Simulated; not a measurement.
# PtSe2 monolayer (2H): optical mode 1 E'' single part against strain, fitted and tested on a withheld row

System: PtSe2 monolayer (2H), 1 Pt and 2 Se in the cell. From the study “PtSe2 monolayer (2H): modes against uniaxial strain along a, the zigzag direction, with the width clamped”.

Method: DFT PBE, scalar-relativistic, plane waves, PAW; PAW set soft_1. Settings shared by all rows: cutoff 420 eV. The width is clamped, so the contraction across the strain that a free sheet shows is left out. These are harmonic frequencies at zero temperature: anharmonic shifts, linewidths and thermal expansion are left out. Spin-orbit coupling is left out, which can matter for the heavy elements here. The starting cell was built on a prototype and not taken from a measurement. Only the zone centre was solved, so an instability at another wavevector cannot show here.

Optical modes are counted from below at rest and tracked from member to member by their patterns, and modes that stay within 0.3 cm⁻¹ of each other stand once; the cell is clamped and the atoms are relaxed; all runs use 15×15×1 k points and Methfessel-Paxton smearing of 0.2 eV.

Results; the value marked ? is withheld:

| strain (%) | optical mode 1 E'' single part (cm⁻¹) |
| --- | --- |
| -3 | 101.25 |
| -2 | 102.47 |
| -1 | ? |
| 0 | 102.42 |
| 1 | 100.52 |
| 2 | 97.58 |
| 3 | 94.07 |
| 4 | 90.10 |
| 5 | 86.03 |

**Question.** What optical mode 1 E'' single part should the row at strain = -1 % hold? Fit a suitable law to the other rows.

**Law.** A mode that keeps its pattern shifts smoothly with strain, linearly at first; a cubic holds the slope and its change. In symbols, ω = c0 + c1 x + c2 x² + c3 x³, x in %, with optical mode 1 E'' single part in cm⁻¹.

**Fit.** Least squares on 8 rows gives c0 = 102.275, c1 = -1.4183, c2 = -0.51745 and c3 = 0.029516.

| strain (%) | computed | fit | computed − fit |
| --- | --- | --- | --- |
| -3 | 101.25 | 101.076 | 0.174 |
| -2 | 102.47 | 102.806 | -0.336 |
| 0 | 102.42 | 102.275 | 0.145 |
| 1 | 100.52 | 100.369 | 0.151 |
| 2 | 97.58 | 97.605 | -0.025 |
| 3 | 94.07 | 94.160 | -0.090 |
| 4 | 90.10 | 90.212 | -0.112 |
| 5 | 86.03 | 85.937 | 0.093 |

At zero strain the mode shifts by -1.42 cm⁻¹, or -1.39 %, for each percent of strain.

**Prediction.** At strain = -1 % the law predicts 103.146 cm⁻¹. The computed value is 102.99 cm⁻¹, 0.156 below the prediction (0.2 % of it). The row lies between fitted rows, so this is an interpolation. The miss is about equal to the rms residual of the fit, 0.165.

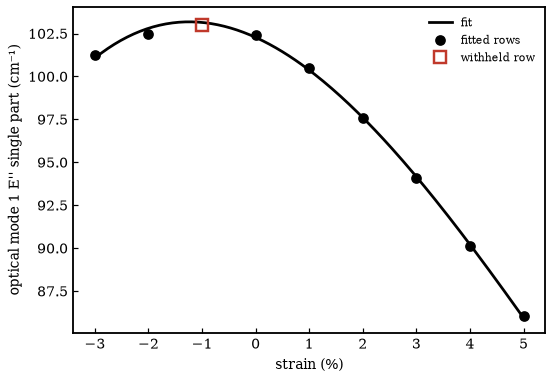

The rows, the fitted law and the withheld row.

Wall times in the study that this comes from, which may hold more runs than are used here (PBE, PtSe2, 3 atoms, cutoff 420 eV), all on 4 threads of Arm Neoverse V1, shared host:

| run | k-mesh | runs | wall time |
| --- | --- | --- | --- |
| cell relaxation | 6×6×1 | 1 | 11 s |
| cell relaxation | 15×15×1 | 2 | 42 to 45 s each |
| DFPT phonons | 15×15×1 | 9 | 3.4 to 4.9 min each |
| relaxation of atoms | 15×15×1 | 8 | 86 to 97 s each |

[Hosts, paths, dates, database ids (printed as entryN), source tags and the programs' standing remarks are cut or masked in the printed files.]
